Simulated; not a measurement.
# Run report: CH$_{4}$Cl$_{2}$Si, molecular dynamics (part 1 of 3)

CH$_{4}$Cl$_{2}$Si, computed with RKS PBE/6-31G*.

It belongs to a series of runs on one base structure; here: dynamics from the highest image of the converged band. Figures and captions count atoms from 1; the log counts them from 0 in places.

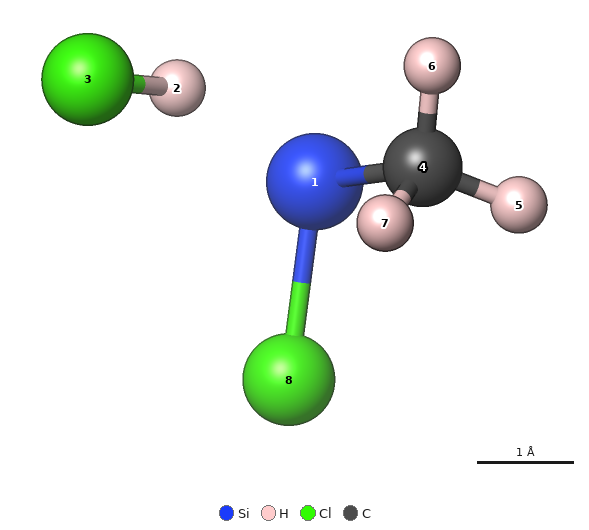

*The starting structure (ball-and-stick view, seen at a tilt; atoms are numbered from 1 in the order of the input).*

Bond lengths as drawn: Cl–H 1.52 Å, Cl–Si 2.09 Å, C–H 1.10 to 1.11 Å and C–Si 1.89 Å.

**The input**
```yaml
crystal:
  periodic: [false, false, false]
  atoms:
    - { symbol: Si, position_ang: [-0.544169, -0.093394, 0.402011] }
    - { symbol: H, position_ang: [0.946973, -0.152059, 1.289024] }
    - { symbol: Cl, position_ang: [2.267494, 0.263539, 0.663832] }
    - { symbol: C, position_ang: [-0.914736, 1.484934, -0.572746] }
    - { symbol: H, position_ang: [-1.99532, 1.532214, -0.802371] }
    - { symbol: H, position_ang: [-0.642076, 2.374418, 0.019502] }
    - { symbol: H, position_ang: [-0.365843, 1.504678, -1.529718] }
    - { symbol: Cl, position_ang: [-0.875423, -1.641129, -0.969632] }
basis:
  gaussian: { orbitals: "6-31G*" }
hamiltonian:
  xc: pbe
md:
  timestep: 0.5
  n_steps: 200
  ensemble: nve
  temperature: 100.0
  initial_velocities: maxwell_boltzmann
  seed: 3059
```

Launched with:
```bash
dft run input.yaml --threads 1 --pin off --max-ram 2048MiB --backend cpu --events-out ev --progress --plain --runs-dir out
```

**What the program printed**
```
Engine: dft, aarch64-unknown-linux-gnu
Functional definition: PBE
  parameter kappa = 0.804
  parameter beta = 0.06672455060314922
  exchange = pbe_x(kappa = kappa, mu = beta*pi^2/3)
  correlation = pbe_c(beta = beta)
1003 factors; their error is unknown
mean field evaluation 1: about -34002.0530 eV, gradient 5.0e1 eV
mean field evaluation 2: about -33991.5746 eV, gradient 7.3e1 eV
mean field evaluation 4: about -34007.7497 eV, gradient 8.4e0 eV
mean field evaluation 8: about -34008.0319 eV, gradient 2.3e-1 eV
mean field evaluation 16: about -34007.9691 eV, gradient 1.3e-4 eV
mean field -34007.96908586 eV, -1249.7698124761 hartree, gradient 2.9e-5 eV, S^2 0.000000; 0 other end points of the search recorded, 0 dependent functions left out
the calculation of the forces begins
reference -34007.96911572 eV, -1249.7698135733 hartree; 29, 29 occupied and 51, 51 virtual orbitals, 1003 factors
md step     0: t =     0.00 fs  T =   100.0 K  F+E_penalty+E_count = -34007.96908586 eV  E_kin = 0.077556 eV  conserved = -34007.89152986 eV  (27 SCF iters)
these checks for a lower state are left out or cut short: starts, cluster_reference, orbital_swaps, neighbouring_geometries, increment
1003 factors; their error is unknown
mean field -34007.96810781 eV, -1249.7697765332 hartree, gradient 1.2e-5 eV, S^2 0.000000; 0 other end points of the search recorded, 0 dependent functions left out
the calculation of the forces begins
reference -34007.96813767 eV, -1249.7697776307 hartree; 29, 29 occupied and 51, 51 virtual orbitals, 1003 factors
md step     1: t =     0.50 fs  T =    98.7 K  F+E_penalty+E_count = -34007.96810781 eV  E_kin = 0.076582 eV  conserved = -34007.89152558 eV  (33 SCF iters)
[... from here on the SCF iterations and repeated set-up lines of each step are left out, up to the last step ...]
md step     2: t =     1.00 fs  T =    95.3 K  F+E_penalty+E_count = -34007.96541956 eV  E_kin = 0.073907 eV  conserved = -34007.89151234 eV  (32 SCF iters)
md step     3: t =     1.50 fs  T =    89.9 K  F+E_penalty+E_count = -34007.96123397 eV  E_kin = 0.069742 eV  conserved = -34007.89149187 eV  (33 SCF iters)
md step     4: t =     2.00 fs  T =    83.1 K  F+E_penalty+E_count = -34007.95587862 eV  E_kin = 0.064412 eV  conserved = -34007.89146694 eV  (32 SCF iters)
md step     5: t =     2.50 fs  T =    75.2 K  F+E_penalty+E_count = -34007.94975262 eV  E_kin = 0.058312 eV  conserved = -34007.89144036 eV  (32 SCF iters)
md step     6: t =     3.00 fs  T =    66.9 K  F+E_penalty+E_count = -34007.94327947 eV  E_kin = 0.051864 eV  conserved = -34007.89141510 eV  (32 SCF iters)
md step     7: t =     3.50 fs  T =    58.6 K  F+E_penalty+E_count = -34007.93686368 eV  E_kin = 0.045471 eV  conserved = -34007.89139276 eV  (31 SCF iters)
md step     8: t =     4.00 fs  T =    50.9 K  F+E_penalty+E_count = -34007.93086258 eV  E_kin = 0.039488 eV  conserved = -34007.89137426 eV  (23 SCF iters)
md step     9: t =     4.50 fs  T =    44.1 K  F+E_penalty+E_count = -34007.92557259 eV  E_kin = 0.034213 eV  conserved = -34007.89135958 eV  (23 SCF iters)
md step    10: t =     5.00 fs  T =    38.5 K  F+E_penalty+E_count = -34007.92122873 eV  E_kin = 0.029880 eV  conserved = -34007.89134838 eV  (23 SCF iters)
md step    11: t =     5.50 fs  T =    34.4 K  F+E_penalty+E_count = -34007.91801010 eV  E_kin = 0.026670 eV  conserved = -34007.89134034 eV  (24 SCF iters)
md step    12: t =     6.00 fs  T =    31.9 K  F+E_penalty+E_count = -34007.91604482 eV  E_kin = 0.024709 eV  conserved = -34007.89133545 eV  (24 SCF iters)
md step    13: t =     6.50 fs  T =    31.0 K  F+E_penalty+E_count = -34007.91541000 eV  E_kin = 0.024076 eV  conserved = -34007.89133425 eV  (24 SCF iters)
md step    14: t =     7.00 fs  T =    32.0 K  F+E_penalty+E_count = -34007.91612493 eV  E_kin = 0.024787 eV  conserved = -34007.89133744 eV  (23 SCF iters)
md step    15: t =     7.50 fs  T =    34.5 K  F+E_penalty+E_count = -34007.91814025 eV  E_kin = 0.026795 eV  conserved = -34007.89134549 eV  (23 SCF iters)
md step    16: t =     8.00 fs  T =    38.6 K  F+E_penalty+E_count = -34007.92132736 eV  E_kin = 0.029969 eV  conserved = -34007.89135868 eV  (23 SCF iters)
md step    17: t =     8.50 fs  T =    44.0 K  F+E_penalty+E_count = -34007.92547277 eV  E_kin = 0.034095 eV  conserved = -34007.89137731 eV  (24 SCF iters)
md step    18: t =     9.00 fs  T =    50.1 K  F+E_penalty+E_count = -34007.93027947 eV  E_kin = 0.038879 eV  conserved = -34007.89140017 eV  (33 SCF iters)
md step    19: t =     9.50 fs  T =    56.7 K  F+E_penalty+E_count = -34007.93538260 eV  E_kin = 0.043957 eV  conserved = -34007.89142561 eV  (28 SCF iters)
md step    20: t =    10.00 fs  T =    63.1 K  F+E_penalty+E_count = -34007.94037592 eV  E_kin = 0.048925 eV  conserved = -34007.89145113 eV  (33 SCF iters)
md step    21: t =    10.50 fs  T =    68.8 K  F+E_penalty+E_count = -34007.94484980 eV  E_kin = 0.053376 eV  conserved = -34007.89147405 eV  (33 SCF iters)
md step    22: t =    11.00 fs  T =    73.4 K  F+E_penalty+E_count = -34007.94843446 eV  E_kin = 0.056943 eV  conserved = -34007.89149186 eV  (32 SCF iters)
md step    23: t =    11.50 fs  T =    76.5 K  F+E_penalty+E_count = -34007.95084156 eV  E_kin = 0.059339 eV  conserved = -34007.89150237 eV  (32 SCF iters)
md step    24: t =    12.00 fs  T =    77.9 K  F+E_penalty+E_count = -34007.95189709 eV  E_kin = 0.060392 eV  conserved = -34007.89150475 eV  (32 SCF iters)
md step    25: t =    12.50 fs  T =    77.4 K  F+E_penalty+E_count = -34007.95155668 eV  E_kin = 0.060058 eV  conserved = -34007.89149913 eV  (32 SCF iters)
md step    26: t =    13.00 fs  T =    75.3 K  F+E_penalty+E_count = -34007.94990222 eV  E_kin = 0.058415 eV  conserved = -34007.89148705 eV  (30 SCF iters)
md step    27: t =    13.50 fs  T =    71.8 K  F+E_penalty+E_count = -34007.94711990 eV  E_kin = 0.055649 eV  conserved = -34007.89147057 eV  (32 SCF iters)
md step    28: t =    14.00 fs  T =    67.1 K  F+E_penalty+E_count = -34007.94346764 eV  E_kin = 0.052016 eV  conserved = -34007.89145187 eV  (31 SCF iters)
md step    29: t =    14.50 fs  T =    61.6 K  F+E_penalty+E_count = -34007.93924035 eV  E_kin = 0.047808 eV  conserved = -34007.89143278 eV  (32 SCF iters)
md step    30: t =    15.00 fs  T =    55.9 K  F+E_penalty+E_count = -34007.93474136 eV  E_kin = 0.043327 eV  conserved = -34007.89141460 eV  (32 SCF iters)
md step    31: t =    15.50 fs  T =    50.1 K  F+E_penalty+E_count = -34007.93026347 eV  E_kin = 0.038866 eV  conserved = -34007.89139748 eV  (32 SCF iters)
md step    32: t =    16.00 fs  T =    44.7 K  F+E_penalty+E_count = -34007.92608176 eV  E_kin = 0.034700 eV  conserved = -34007.89138165 eV  (33 SCF iters)
md step    33: t =    16.50 fs  T =    40.1 K  F+E_penalty+E_count = -34007.92245077 eV  E_kin = 0.031084 eV  conserved = -34007.89136717 eV  (24 SCF iters)
md step    34: t =    17.00 fs  T =    36.4 K  F+E_penalty+E_count = -34007.91960274 eV  E_kin = 0.028248 eV  conserved = -34007.89135446 eV  (25 SCF iters)
md step    35: t =    17.50 fs  T =    34.0 K  F+E_penalty+E_count = -34007.91774123 eV  E_kin = 0.026397 eV  conserved = -34007.89134422 eV  (24 SCF iters)
md step    36: t =    18.00 fs  T =    33.1 K  F+E_penalty+E_count = -34007.91702900 eV  E_kin = 0.025691 eV  conserved = -34007.89133759 eV  (23 SCF iters)
md step    37: t =    18.50 fs  T =    33.8 K  F+E_penalty+E_count = -34007.91757023 eV  E_kin = 0.026235 eV  conserved = -34007.89133554 eV  (23 SCF iters)
md step    38: t =    19.00 fs  T =    36.2 K  F+E_penalty+E_count = -34007.91939283 eV  E_kin = 0.028053 eV  conserved = -34007.89133944 eV  (23 SCF iters)
md step    39: t =    19.50 fs  T =    40.1 K  F+E_penalty+E_count = -34007.92243240 eV  E_kin = 0.031083 eV  conserved = -34007.89134949 eV  (28 SCF iters)
md step    40: t =    20.00 fs  T =    45.3 K  F+E_penalty+E_count = -34007.92652722 eV  E_kin = 0.035162 eV  conserved = -34007.89136532 eV  (23 SCF iters)
md step    41: t =    20.50 fs  T =    51.6 K  F+E_penalty+E_count = -34007.93142476 eV  E_kin = 0.040039 eV  conserved = -34007.89138550 eV  (23 SCF iters)
md step    42: t =    21.00 fs  T =    58.5 K  F+E_penalty+E_count = -34007.93680288 eV  E_kin = 0.045395 eV  conserved = -34007.89140805 eV  (32 SCF iters)
md step    43: t =    21.50 fs  T =    65.6 K  F+E_penalty+E_count = -34007.94230228 eV  E_kin = 0.050872 eV  conserved = -34007.89143050 eV  (31 SCF iters)
md step    44: t =    22.00 fs  T =    72.4 K  F+E_penalty+E_count = -34007.94756544 eV  E_kin = 0.056115 eV  conserved = -34007.89145055 eV  (31 SCF iters)
md step    45: t =    22.50 fs  T =    78.4 K  F+E_penalty+E_count = -34007.95227357 eV  E_kin = 0.060807 eV  conserved = -34007.89146645 eV  (31 SCF iters)
md step    46: t =    23.00 fs  T =    83.4 K  F+E_penalty+E_count = -34007.95617408 eV  E_kin = 0.064697 eV  conserved = -34007.89147739 eV  (31 SCF iters)
md step    47: t =    23.50 fs  T =    87.2 K  F+E_penalty+E_count = -34007.95909342 eV  E_kin = 0.067610 eV  conserved = -34007.89148381 eV  (31 SCF iters)
md step    48: t =    24.00 fs  T =    89.5 K  F+E_penalty+E_count = -34007.96093367 eV  E_kin = 0.069448 eV  conserved = -34007.89148599 eV  (31 SCF iters)
md step    49: t =    24.50 fs  T =    90.5 K  F+E_penalty+E_count = -34007.96166134 eV  E_kin = 0.070176 eV  conserved = -34007.89148530 eV  (31 SCF iters)
md step    50: t =    25.00 fs  T =    90.0 K  F+E_penalty+E_count = -34007.96129066 eV  E_kin = 0.069808 eV  conserved = -34007.89148240 eV  (31 SCF iters)
md step    51: t =    25.50 fs  T =    88.2 K  F+E_penalty+E_count = -34007.95987297 eV  E_kin = 0.068396 eV  conserved = -34007.89147745 eV  (31 SCF iters)
md step    52: t =    26.00 fs  T =    85.1 K  F+E_penalty+E_count = -34007.95749389 eV  E_kin = 0.066024 eV  conserved = -34007.89147008 eV  (31 SCF iters)
md step    53: t =    26.50 fs  T =    81.0 K  F+E_penalty+E_count = -34007.95427810 eV  E_kin = 0.062818 eV  conserved = -34007.89145982 eV  (32 SCF iters)
md step    54: t =    27.00 fs  T =    76.0 K  F+E_penalty+E_count = -34007.95039616 eV  E_kin = 0.058950 eV  conserved = -34007.89144636 eV  (32 SCF iters)
md step    55: t =    27.50 fs  T =    70.4 K  F+E_penalty+E_count = -34007.94606814 eV  E_kin = 0.054638 eV  conserved = -34007.89143020 eV  (32 SCF iters)
md step    56: t =    28.00 fs  T =    64.7 K  F+E_penalty+E_count = -34007.94155743 eV  E_kin = 0.050145 eV  conserved = -34007.89141222 eV  (32 SCF iters)
md step    57: t =    28.50 fs  T =    59.0 K  F+E_penalty+E_count = -34007.93715521 eV  E_kin = 0.045761 eV  conserved = -34007.89139421 eV  (31 SCF iters)
md step    58: t =    29.00 fs  T =    53.9 K  F+E_penalty+E_count = -34007.93315441 eV  E_kin = 0.041777 eV  conserved = -34007.89137779 eV  (28 SCF iters)
md step    59: t =    29.50 fs  T =    49.6 K  F+E_penalty+E_count = -34007.92982072 eV  E_kin = 0.038456 eV  conserved = -34007.89136486 eV  (31 SCF iters)
md step    60: t =    30.00 fs  T =    46.4 K  F+E_penalty+E_count = -34007.92736323 eV  E_kin = 0.036006 eV  conserved = -34007.89135695 eV  (30 SCF iters)
md step    61: t =    30.50 fs  T =    44.6 K  F+E_penalty+E_count = -34007.92591153 eV  E_kin = 0.034557 eV  conserved = -34007.89135467 eV  (30 SCF iters)
md step    62: t =    31.00 fs  T =    44.0 K  F+E_penalty+E_count = -34007.92550418 eV  E_kin = 0.034146 eV  conserved = -34007.89135803 eV  (30 SCF iters)
md step    63: t =    31.50 fs  T =    44.8 K  F+E_penalty+E_count = -34007.92608929 eV  E_kin = 0.034723 eV  conserved = -34007.89136625 eV  (29 SCF iters)
md step    64: t =    32.00 fs  T =    46.6 K  F+E_penalty+E_count = -34007.92753770 eV  E_kin = 0.036160 eV  conserved = -34007.89137782 eV  (30 SCF iters)
md step    65: t =    32.50 fs  T =    49.4 K  F+E_penalty+E_count = -34007.92966599 eV  E_kin = 0.038275 eV  conserved = -34007.89139102 eV  (29 SCF iters)
md step    66: t =    33.00 fs  T =    52.7 K  F+E_penalty+E_count = -34007.93226326 eV  E_kin = 0.040859 eV  conserved = -34007.89140430 eV  (31 SCF iters)
md step    67: t =    33.50 fs  T =    56.3 K  F+E_penalty+E_count = -34007.93511548 eV  E_kin = 0.043699 eV  conserved = -34007.89141662 eV  (30 SCF iters)
md step    68: t =    34.00 fs  T =    60.1 K  F+E_penalty+E_count = -34007.93802228 eV  E_kin = 0.046595 eV  conserved = -34007.89142777 eV  (30 SCF iters)
md step    69: t =    34.50 fs  T =    63.7 K  F+E_penalty+E_count = -34007.94080277 eV  E_kin = 0.049365 eV  conserved = -34007.89143782 eV  (30 SCF iters)
md step    70: t =    35.00 fs  T =    66.9 K  F+E_penalty+E_count = -34007.94329399 eV  E_kin = 0.051847 eV  conserved = -34007.89144736 eV  (31 SCF iters)
md step    71: t =    35.50 fs  T =    69.5 K  F+E_penalty+E_count = -34007.94534506 eV  E_kin = 0.053889 eV  conserved = -34007.89145605 eV  (30 SCF iters)
md step    72: t =    36.00 fs  T =    71.4 K  F+E_penalty+E_count = -34007.94681751 eV  E_kin = 0.055354 eV  conserved = -34007.89146359 eV  (31 SCF iters)
md step    73: t =    36.50 fs  T =    72.4 K  F+E_penalty+E_count = -34007.94759255 eV  E_kin = 0.056124 eV  conserved = -34007.89146892 eV  (31 SCF iters)
md step    74: t =    37.00 fs  T =    72.4 K  F+E_penalty+E_count = -34007.94758818 eV  E_kin = 0.056118 eV  conserved = -34007.89147064 eV  (30 SCF iters)
md step    75: t =    37.50 fs  T =    71.3 K  F+E_penalty+E_count = -34007.94678094 eV  E_kin = 0.055313 eV  conserved = -34007.89146757 eV  (30 SCF iters)
md step    76: t =    38.00 fs  T =    69.3 K  F+E_penalty+E_count = -34007.94522398 eV  E_kin = 0.053765 eV  conserved = -34007.89145914 eV  (30 SCF iters)
md step    77: t =    38.50 fs  T =    66.5 K  F+E_penalty+E_count = -34007.94305473 eV  E_kin = 0.051609 eV  conserved = -34007.89144586 eV  (28 SCF iters)
md step    78: t =    39.00 fs  T =    63.3 K  F+E_penalty+E_count = -34007.94048656 eV  E_kin = 0.049057 eV  conserved = -34007.89142911 eV  (30 SCF iters)
md step    79: t =    39.50 fs  T =    59.8 K  F+E_penalty+E_count = -34007.93778564 eV  E_kin = 0.046374 eV  conserved = -34007.89141123 eV  (30 SCF iters)
md step    80: t =    40.00 fs  T =    56.5 K  F+E_penalty+E_count = -34007.93523564 eV  E_kin = 0.043841 eV  conserved = -34007.89139461 eV  (30 SCF iters)
md step    81: t =    40.50 fs  T =    53.8 K  F+E_penalty+E_count = -34007.93309924 eV  E_kin = 0.041718 eV  conserved = -34007.89138164 eV  (30 SCF iters)
md step    82: t =    41.00 fs  T =    51.8 K  F+E_penalty+E_count = -34007.93158220 eV  E_kin = 0.040208 eV  conserved = -34007.89137382 eV  (30 SCF iters)
md step    83: t =    41.50 fs  T =    50.8 K  F+E_penalty+E_count = -34007.93080862 eV  E_kin = 0.039437 eV  conserved = -34007.89137178 eV  (30 SCF iters)
md step    84: t =    42.00 fs  T =    50.8 K  F+E_penalty+E_count = -34007.93081068 eV  E_kin = 0.039436 eV  conserved = -34007.89137492 eV  (31 SCF iters)
md step    85: t =    42.50 fs  T =    51.8 K  F+E_penalty+E_count = -34007.93153576 eV  E_kin = 0.040154 eV  conserved = -34007.89138214 eV  (32 SCF iters)
md step    86: t =    43.00 fs  T =    53.5 K  F+E_penalty+E_count = -34007.93286709 eV  E_kin = 0.041476 eV  conserved = -34007.89139156 eV  (32 SCF iters)
md step    87: t =    43.50 fs  T =    55.8 K  F+E_penalty+E_count = -34007.93465421 eV  E_kin = 0.043253 eV  conserved = -34007.89140109 eV  (32 SCF iters)
md step    88: t =    44.00 fs  T =    58.5 K  F+E_penalty+E_count = -34007.93674469 eV  E_kin = 0.045336 eV  conserved = -34007.89140917 eV  (32 SCF iters)
md step    89: t =    44.50 fs  T =    61.4 K  F+E_penalty+E_count = -34007.93900805 eV  E_kin = 0.047593 eV  conserved = -34007.89141538 eV  (33 SCF iters)
md step    90: t =    45.00 fs  T =    64.4 K  F+E_penalty+E_count = -34007.94134465 eV  E_kin = 0.049925 eV  conserved = -34007.89142012 eV  (31 SCF iters)
md step    91: t =    45.50 fs  T =    67.4 K  F+E_penalty+E_count = -34007.94367888 eV  E_kin = 0.052254 eV  conserved = -34007.89142440 eV  (31 SCF iters)
md step    92: t =    46.00 fs  T =    70.3 K  F+E_penalty+E_count = -34007.94594109 eV  E_kin = 0.054511 eV  conserved = -34007.89142979 eV  (31 SCF iters)
md step    93: t =    46.50 fs  T =    73.0 K  F+E_penalty+E_count = -34007.94804632 eV  E_kin = 0.056609 eV  conserved = -34007.89143693 eV  (32 SCF iters)
md step    94: t =    47.00 fs  T =    75.3 K  F+E_penalty+E_count = -34007.94988328 eV  E_kin = 0.058438 eV  conserved = -34007.89144560 eV  (31 SCF iters)
md step    95: t =    47.50 fs  T =    77.2 K  F+E_penalty+E_count = -34007.95131883 eV  E_kin = 0.059865 eV  conserved = -34007.89145417 eV  (31 SCF iters)
md step    96: t =    48.00 fs  T =    78.3 K  F+E_penalty+E_count = -34007.95222060 eV  E_kin = 0.060760 eV  conserved = -34007.89146073 eV  (28 SCF iters)
md step    97: t =    48.50 fs  T =    78.7 K  F+E_penalty+E_count = -34007.95248887 eV  E_kin = 0.061026 eV  conserved = -34007.89146321 eV  (30 SCF iters)
md step    98: t =    49.00 fs  T =    78.2 K  F+E_penalty+E_count = -34007.95208843 eV  E_kin = 0.060628 eV  conserved = -34007.89146024 eV  (31 SCF iters)
md step    99: t =    49.50 fs  T =    76.9 K  F+E_penalty+E_count = -34007.95106907 eV  E_kin = 0.059617 eV  conserved = -34007.89145168 eV  (30 SCF iters)
md step   100: t =    50.00 fs  T =    75.0 K  F+E_penalty+E_count = -34007.94956776 eV  E_kin = 0.058129 eV  conserved = -34007.89143868 eV  (30 SCF iters)
md step   101: t =    50.50 fs  T =    72.7 K  F+E_penalty+E_count = -34007.94779146 eV  E_kin = 0.056368 eV  conserved = -34007.89142331 eV  (31 SCF iters)
md step   102: t =    51.00 fs  T =    70.4 K  F+E_penalty+E_count = -34007.94598500 eV  E_kin = 0.054577 eV  conserved = -34007.89140800 eV  (30 SCF iters)
md step   103: t =    51.50 fs  T =    68.3 K  F+E_penalty+E_count = -34007.94439171 eV  E_kin = 0.052997 eV  conserved = -34007.89139520 eV  (31 SCF iters)
md step   104: t =    52.00 fs  T =    66.8 K  F+E_penalty+E_count = -34007.94321483 eV  E_kin = 0.051828 eV  conserved = -34007.89138680 eV  (30 SCF iters)
md step   105: t =    52.50 fs  T =    66.0 K  F+E_penalty+E_count = -34007.94258759 eV  E_kin = 0.051204 eV  conserved = -34007.89138378 eV  (29 SCF iters)
md step   106: t =    53.00 fs  T =    66.0 K  F+E_penalty+E_count = -34007.94255750 eV  E_kin = 0.051171 eV  conserved = -34007.89138612 eV  (30 SCF iters)
```

Timing: the PBE/6-31G* dynamics run behind this (8 atoms in its input) took 8.6 min of wall time on one thread of Arm Neoverse V1, with a peak memory of 0.11 GiB. The host was shared, and the program was a development build.
